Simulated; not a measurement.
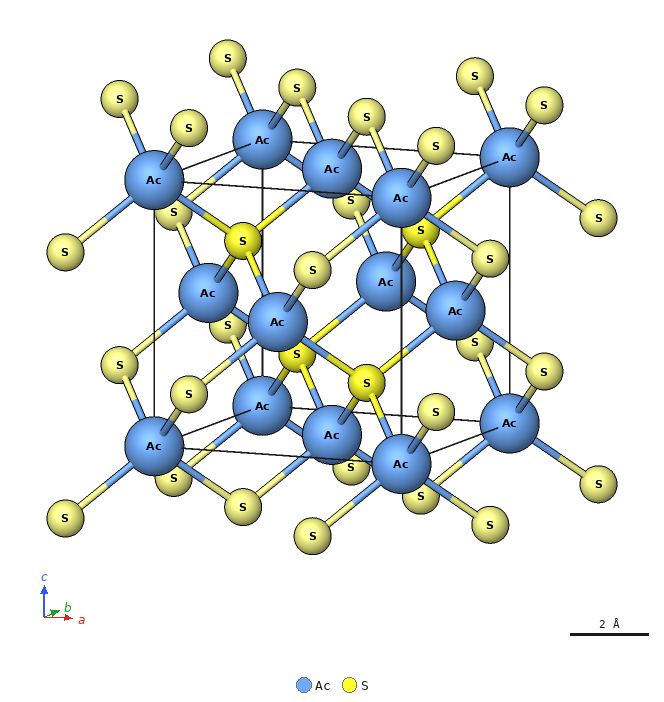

Figure 1. The structure as given in the input (ball-and-stick view of the cell 4 times as large as that of the calculation, set on its symmetry axes, seen slightly off an axis; neighbours outside the cell are drawn fainter). Near neighbours in the crystal (not all of them lie inside the picture): Ac has 4 S at 3.03 Å; S has 4 Ac at 3.03 Å.

# AcS: single-point calculation

The run: single-point calculation of AcS (F-43m, 2 atoms in the cell). Method and program: DFT PBE, scalar-relativistic, plane waves, PAW, no spin polarisation.

The structure was built on a prototype by a generator; it need not be a known phase.

## Input
```yaml
crystal:
  lattice:
    - [0.0, 3.5001795827, 3.5001795827]
    - [3.5001795827, 0.0, 3.5001795827]
    - [3.5001795827, 3.5001795827, 0.0]
  atoms:
    - { symbol: Ac, position: [0.0, 0.0, 0.0] }
    - { symbol: S, position: [0.25, 0.25, 0.25] }
basis:
  ecutwfc: 600
  ecutrho_ratio: 5
kpoints:
  mp_grid: { grid: [6, 6, 6] }
hamiltonian:
  xc: pbe
scf:
  occupations: { method: gaussian, width: 0.05 }
output:
  forces: true
  stress: true
  eigenvalues: true
```

Run as:
```bash
dft run input.yaml --threads 2 --pin off --max-ram 3072MiB --backend cpu --events-out ev --progress --plain --runs-dir out
```

## Log
```
Engine: dft, aarch64-unknown-linux-gnu
Pseudopotentials: kind: paw
Pseudopotential: Ac, paw, valence charge 21, recommended cutoff 590 eV (normal), Ac.paw
Pseudopotential: S, paw, valence charge 6, recommended cutoff 420 eV (normal), S.paw
Functional definition: PBE
  parameter kappa = 0.804
  parameter beta = 0.06672455060314922
  exchange = pbe_x(kappa = kappa, mu = beta*pi^2/3)
  correlation = pbe_c(beta = beta)
Crystal: 2 atoms, lattice volume = 85.763 Å³
Basis set: ecut = 600 eV, 2837 PW (Γ), exchange–correlation on 90×90×90 points (8 copies of the dense FFT grid, shifted against one another)
Bands: 18, of which v1, the nominal top of the filled ones, is band 14 counted from 1 (13 counted from 0)
Symmetry: 24 space group operations
Space group: F-43m (ITA 216), of the structure as read, at distance tolerance 4.4e-5 Å
k-points: 16 of 216 (time reversal used)
Non-local potential: Ac, projectors of the file, l = 0: 3, l = 1: 3, l = 2: 3, l = 3: 3
Non-local potential: S, projectors of the file, l = 0: 2, l = 1: 2, l = 2: 2
PAW form: soft (Blöchl's): semilocal exchange-correlation on the pseudo side does not see the compensation charge
PAW one-centre angular grid: Ac, 590 points (default); XC on 64 Gauss nodes
PAW one-centre angular grid: S, 110 points (default); XC on 64 Gauss nodes
Initial density: superposition of atomic densities (chi_scale 0.1, normalization cell, long waves kept (reshape's long-wave potential 0.00 eV rms))
Initial wavefunctions: pseudopotential atomic-orbital guess
Functional: x = pbe(κ = 0.804, μ = 0.2195149727645171), c = pbe(β = 0.06672455060314922)
SCF iter   1: F=—  HF=-16939.800999 eV  |F-HF|=—  |Δ(HF+E_count)|=         —  Δρ=2.14e-2  dr2=5.93e-1  ethr=3.10e-3  ⟨swp⟩=10.1  Hψ=2137  notcnv=0
preconditioner: auto → none  [insulator: Δε(μ)=0.199 eV  Ē_g=5.098 eV  σ=0.050 eV  W_gap=0.57  n_scr=14 (ndim 8)  ℏωp=10.6 eV  f_vac=0.006  D(μ)=3.20/eV (n_scr^D=26)  ε∞_Penn≈5.3]
SCF iter   2: F=—  HF=-16939.647804 eV  |F-HF|=—  |Δ(HF+E_count)|=   1.53e-1  Δρ=8.69e-3  dr2=7.68e-2  ethr=2.20e-3  ⟨swp⟩=3.8  Hψ=687  notcnv=0  defer=3
SCF iter   3: F=—  HF=-16939.652666 eV  |F-HF|=—  |Δ(HF+E_count)|=   4.86e-3  Δρ=4.81e-3  dr2=2.30e-2  ethr=2.84e-4  ⟨swp⟩=3.0  Hψ=450  notcnv=0  defer=4
SCF iter   4: F=—  HF=-16939.651915 eV  |F-HF|=—  |Δ(HF+E_count)|=   7.51e-4  Δρ=1.24e-3  dr2=1.47e-3  ethr=8.54e-5  ⟨swp⟩=2.5  Hψ=518  notcnv=0  defer=4
SCF iter   5: F=—  HF=-16939.652812 eV  |F-HF|=—  |Δ(HF+E_count)|=   8.97e-4  Δρ=1.98e-4  dr2=3.32e-5  ethr=5.45e-6  ⟨swp⟩=2.0  Hψ=345  notcnv=0  defer=3
SCF iter   6: F=—  HF=-16939.652888 eV  |F-HF|=—  |Δ(HF+E_count)|=   7.54e-5  Δρ=2.58e-5  dr2=3.54e-7  ethr=1.23e-7  ⟨swp⟩=2.1  Hψ=408  notcnv=0  defer=3
SCF iter   7: F=-16939.652888 eV  HF=-16939.652888 eV  |F-HF|=9.51e-9  |Δ(HF+E_count)|=   5.41e-7  Δρ=3.41e-6  dr2=7.77e-9  ethr=3.70e-10  ⟨swp⟩=11.5  Hψ=2058  notcnv=0
SCF 1 converged in 7 iterations: F = -16939.652888 eV  dr2 = 7.77e-9
  greatest PAW one-centre occupation: 0.994 electrons in one spin orbital (limit 2), on the Ac atom at site 0 (counted from 0), in its partial waves of l = 2
```

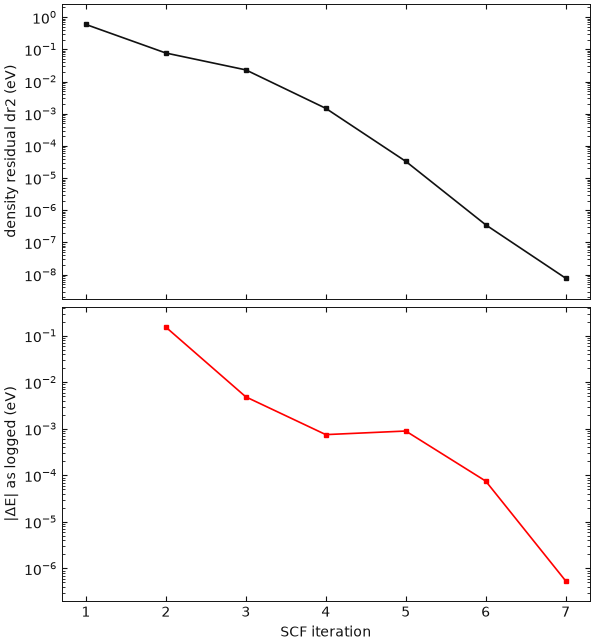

Figure 2. Convergence of the self-consistent field: density residual dr2 and size of the energy change against the SCF iteration. The residual falls at every step.

```
SCF converged after 7 iterations
Free energy (F): -16939.652888 eV
Harris-Foulkes:  -16939.652888 eV  (|F-HF|=9.51e-9)
Internal energy: -16939.648727 eV  (E = F + TS)
E sigma→0 (E₀):  -16939.650808 eV
Entropy (-TS):   -0.004161 eV (-2.080 meV/atom)
Fermi energy:    8.185667 eV
--- Per-component energies (eV) ---
  E_band       = -760.019384
  E_kinetic    = 499.564437
  E_local      = -4183.233114  (includes V_loc(G=0)·N_el)
  E_nonlocal   = 658.458824
  E_hartree    = 1507.422746
  E_xc         = -713.617311
  E_vxc        = -307.940444  (∫ρ·V_xc dr)
  E_paw        = -12251.105417  (= ΣΔE_a)
  E_vpaw       = -441.713340  (= ΣTr[D̂ρ^β])
  E_aug_tail   = 0.000669  (compensation charges beyond the density's cutoff)
  E_ewald      = -2457.139561
  E_smearing   = -0.004161  (= −TS)
  E_closure    = -0.000000  (closes the sum)
  Σ components = -16939.652888   (vs F -16939.652888, Δ=0.00e0)
--- Forces (eV/Å), atoms counted from 1 ---
  atom   1  Ac     0.00000000    -0.00000000    -0.00000000
  atom   2  S     -0.00000000     0.00000000     0.00000000
  max |Σ_I F_I| component: 2.41e-16 eV/Å
--- Stress (GPa, compression-positive) ---
       -3.701842       0.000000      -0.000000
        0.000000      -3.701842       0.000000
       -0.000000       0.000000      -3.701842
  P = ⅓ Tr σ = -3.7018 GPa (-37.018 kbar)
--- Band table (eV; the first three rows and the last of 16) ---
  k-point 0: bands = ["-67.6968", "-67.6968", "-67.6814", "-67.6814", "-67.6814", "-28.4098", "-8.0336", "-8.0336", "-8.0336", "-5.3308", "3.8894", "3.8894", "3.8894", "6.8557", "9.6524", "9.6524", "10.8569", "10.8569"]
  k-point 1: bands = ["-67.6968", "-67.6968", "-67.6814", "-67.6814", "-67.6814", "-28.4084", "-8.1615", "-8.0429", "-8.0429", "-5.1764", "3.7831", "3.9657", "3.9657", "7.4746", "9.4129", "9.4129", "10.6877", "11.3322"]
  k-point 2: bands = ["-67.6968", "-67.6968", "-67.6814", "-67.6814", "-67.6814", "-28.4056", "-8.3818", "-8.0613", "-8.0613", "-4.9111", "3.8052", "4.1109", "4.1109", "8.4369", "9.4160", "9.4160", "10.2812", "11.3246"]
  k-point 15: bands = ["-67.6968", "-67.6968", "-67.6814", "-67.6814", "-67.6814", "-28.4024", "-8.5060", "-8.1568", "-8.1251", "-4.6095", "3.6330", "4.3440", "4.6536", "7.8599", "8.8488", "10.4276", "10.6091", "11.6663"]
```

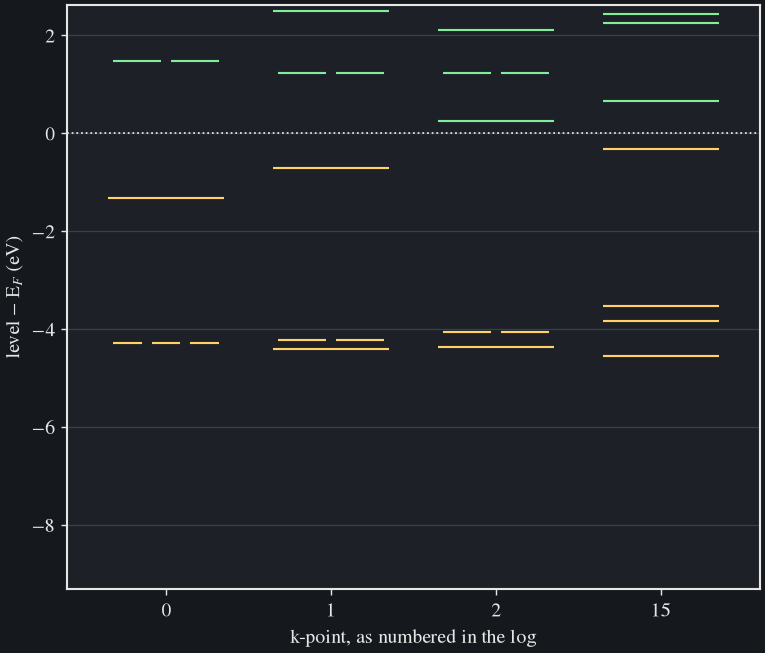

Figure 3. Kohn–Sham levels near the Fermi level (dotted) at the few k-points that the log prints; levels within 0.02 eV of each other stand side by side. The system is metallic on the full mesh.

## Results in brief

| quantity | value |
| --- | --- |
| outcome | converged |
| space group (tolerance 0.01 Å) | F-43m (216) |
| electrons treated | 27 |
| free energy | −16939.6529 eV |
| Fermi energy | 8.186 eV |
| gap on the k-point mesh | none (metallic) |
| pressure | −3.70 GPa |
| largest force (length of the vector) | under 0.001 eV/Å |
| hardware | 2 threads of Arm Neoverse V2, 24 GiB of memory available, shared host |
| wall time | 1.9 s (CPU time 3.7 s) |
| peak memory | 0.46 GiB |

## Remarks

Spin–orbit coupling is left out, which matters for Ac. The cell holds an odd number of electrons but the run has no spin polarisation, so it comes out as a metal.
